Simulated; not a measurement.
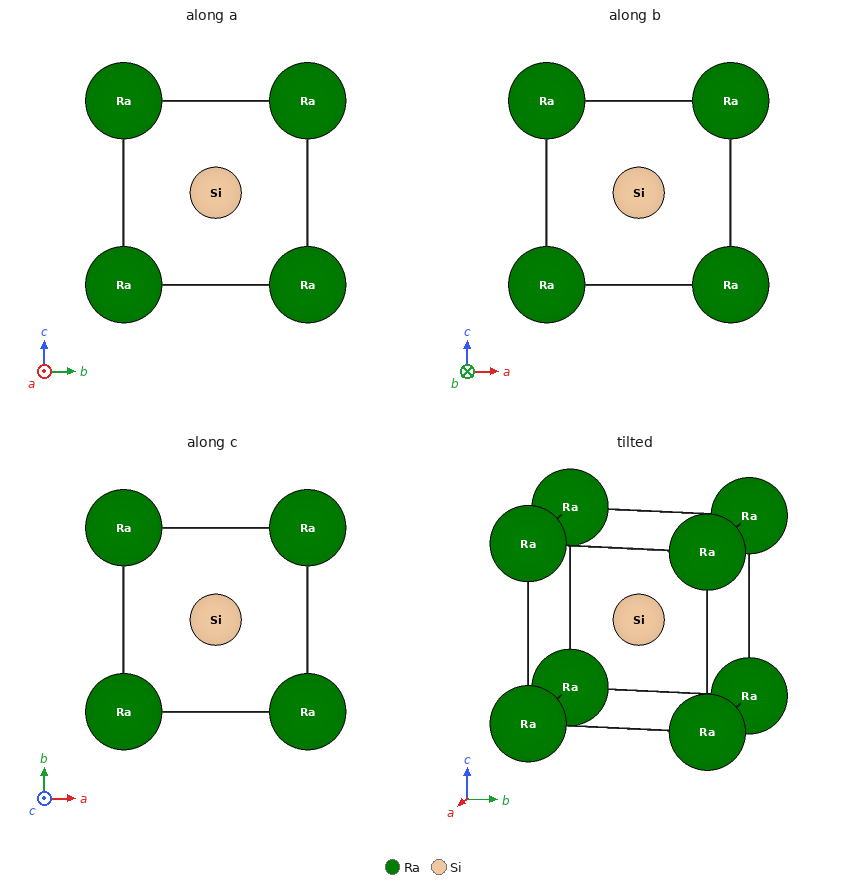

The image is a spheres-only drawing of a crystal, viewed along the a axis, along the b axis, along the c axis and slightly off an axis. One conventional unit cell is outlined, and atoms on its boundary appear in each equivalent place.

Lattice parameters: a = 4.101 Å, b = 4.101 Å, c = 4.101 Å, α = 90.00°, β = 90.00°, γ = 90.00°. Put a along x and b in the xy plane.

Convert the drawing into a POSCAR file.

```
Ra Si
1.0
     4.101    0.000    0.000
     0.000    4.101    0.000
     0.000    0.000    4.101
Ra Si
1 1
Direct
  0.0000 0.0000 0.0000
  0.5000 0.5000 0.5000
```

The model was built from a structure type filled with these elements by a generator (whether the compound takes this form wasn't checked). Earlier steps of the study may have refined or changed the cell and positions. A calculation with the program used it as input.

The PBEsol single point behind this (2 atoms in its input) needed 0.68 s of wall time on 4 threads of Arm Neoverse V2, with a peak memory of 0.44 GiB. The host was shared, so the time is rough. The program was a development build.
